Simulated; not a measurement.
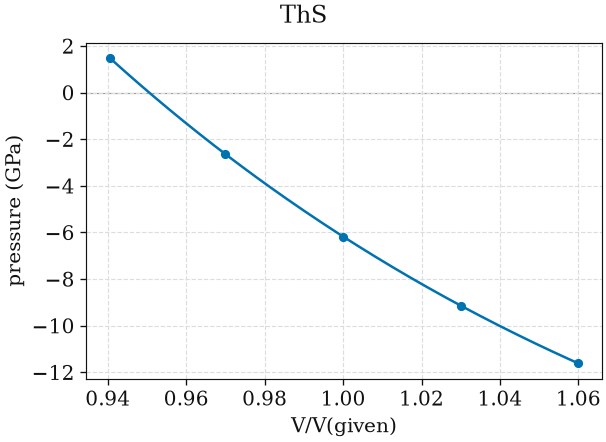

Method: periodic Kohn-Sham DFT of a crystal at fixed atoms, scaled to the stated factor times the given cell; pressure positive in compression. Level: LDA, no spin-orbit coupling.

- method: frozen-core PAW
- relativity: scalar
- k mesh: 10×10×10
- occupations: Fermi–Dirac
- smearing width: 0.05 eV
- wave cutoff: 420 eV
- PAW set: soft_2

Cell as given: a = 4.047 Å, b = 4.047 Å, c = 4.047 Å, α = 60.00°, β = 60.00°, γ = 60.00°; 2 atoms.

Pressure against V/V(given) for ThS, space group Fm-3m (No. 225).

V(given) is 23.43 Å³/atom.

The pressure falls from 1.5 GPa at V/V(given) 0.941 to −11.6 GPa at 1.060, and changes sign near 0.951. The volume at zero pressure from a fit of the pressures is 22.3 Å³/atom. The bulk modulus from that fit is 135 GPa.

Note: PAW files made with PBE; no spin-orbit coupling on heavy atoms.

Time and hardware: 5 timed runs behind this (inputs of 2 atoms) took 3.6 to 11 s of wall time each (median 3.8 s), on one thread (processor not recorded). The program was a development build.
